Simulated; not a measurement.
# AlBH (doublet): inputs that go wrong at scale of all distances = 1.734

3 inputs are run for AlBH (doublet) as typed; the log has to tell whether the result can be used and what must change.

Method: the settings change from run to run; program: unnamed code, Gaussian basis.

## Step 1: What is computed

The geometry derives from a PBE0/def2-TZVP stationary point (not a proven minimum). All distances are scaled together.

3 atoms, charge 0, spin multiplicity 2.

Atoms are counted from 1 here; the program's logs count them from 0.

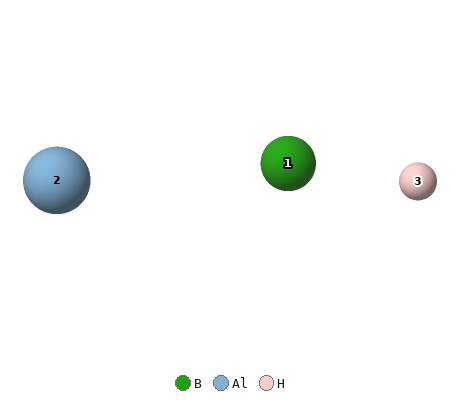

The geometry (boron green, aluminium light blue, hydrogen pink); atoms are numbered from 1 in the order of the file.

Geometry (Å):

| atom | x (Å) | y (Å) | z (Å) |
| --- | --- | --- | --- |
| B1 | 0.0000 | -0.1595 | 0.5451 |
| Al2 | 0.0000 | -0.0578 | -3.1299 |
| H3 | 0.0000 | 0.2173 | 2.5849 |

## Step 2: Attempt 1

File in.yaml:

```yaml
crystal:
  periodic: [false, false, false]
  atoms:
    - {symbol: B, position_ang: [0.000000, -0.159497, 0.545060]}
    - {symbol: Al, position_ang: [0.000000, -0.057831, -3.129936]}
    - {symbol: H, position_ang: [0.000000, 0.217327, 2.584877]}
basis:
  gaussian: {orbitals: cc-pVDZ, fitting: {mean_field: def2-universal-jkfit}}
magnetization: {spin_polarized: false, initial_magnetization: 1}
correlation: {method: sc_nevpt2, electrons: valence, active_space: {window: {electrons: 3, orbitals: 3}, places: [1, 2]}}
scf: {lower_state_search: light}
```

Started as:

```bash
> dft run in.yaml --threads 1 --pin off --events-out ev --progress --plain --max-ram 2393MiB
```

Log:

```text
Error: invalid value for `correlation.active_space`: name one of window, places and ras
```

Wall time 0.03 s (1 thread of Intel Xeon 6975P-C, shared host).

Diagnosis: The run was refused. The active space is defined twice. To mend it, keep one definition.

## Step 3: Attempt 2

File in.yaml:

```yaml
crystal:
  periodic: [false, false, false]
  atoms:
    - {symbol: B, position_ang: [0.000000, -0.159497, 0.545060]}
    - {symbol: Al, position_ang: [0.000000, -0.057831, -3.129936]}
    - {symbol: H, position_ang: [0.000000, 0.217327, 2.584877]}
basis:
  gaussian: {orbitals: 6-31G}
magnetization: {spin_polarized: false, initial_magnetization: 1}
correlation: {method: sc_nevpt2, electrons: valence}
accuracy: high
```

Same command.

Log:

```text
Error: this correlation method needs an active space: name one as the reference
```

Wall time 0.03 s (1 thread of Intel Xeon 6975P-C, shared host).

Diagnosis: The run was refused. This method needs an active space and has none. To mend it, add an active_space block.

## Step 4: Attempt 3

File in.yaml:

```yaml
crystal:
  periodic: [false, false, false]
  atoms:
    - {symbol: B, position_ang: [0.000000, -0.159497, 0.545060]}
    - {symbol: Al, position_ang: [0.000000, -0.057831, -3.129936]}
    - {symbol: H, position_ang: [0.000000, 0.217327, 2.584877]}
basis:
  gaussian: {orbitals: 6-31G}
magnetization: {spin_polarized: false, initial_magnetization: 1}
correlation: {method: sc_nevpt2, electrons: outside_noble_gas, active_space: {window: {electrons: 7, orbitals: 4}, states: [{multiplicity: 2, weights: [1, 1, 1, 1]}]}}
accuracy: high
multiplicity: 3
```

The command is unchanged.

Log:

```text
Error: YAML parse error: error: line 12 column 1: unknown field `multiplicity`, expected one of crystal, accuracy, basis, kpoints, hamiltonian, magnetization, projection, total_charge, correlation, batch, efield, external_charges, scf, relax, neb, saddle, md, ramp, phonons, dielectric, real_time, elastic, magnetic_configurations, gw, evaluate, workflow, output, checkpoint, execution
  --> <input>:12:1
   |
10 | correlation: {method: sc_nevpt2, electrons: outside_noble_gas, ac…
11 | accuracy: high
12 | multiplicity: 3
   | ^ unknown field `multiplicity`, expected one of crystal, accuracy, basis, kpoints, hamiltonian, magnetization, projection, total_charge, correlation, batch, efield, external_charges, scf, relax, neb, saddle, md, ramp, phonons, dielectric, real_time, elastic, magnetic_configurations, gw, evaluate, workflow, output, checkpoint, execution
```

It took 0.03 s on 1 thread of Intel Xeon 6975P-C, shared host.

**Diagnosis.** The run was refused. The input holds a key that the program doesn't read here. Cure: remove it or spell it as the reference does.

## Step 5: How the runs ended

| attempt | level | ended | cause | time |
| --- | --- | --- | --- | --- |
| 1 | NEVPT2(3,3)/cc-pVDZ | refused | the active space is defined twice | 0.03 s |
| 2 | 'sc_nevpt2'/6-31G | refused | this method needs an active space and has none | 0.03 s |
| 3 | NEVPT2(7,4)/6-31G | refused | the input holds a key that the program doesn't read here | 0.03 s |

3 refused.
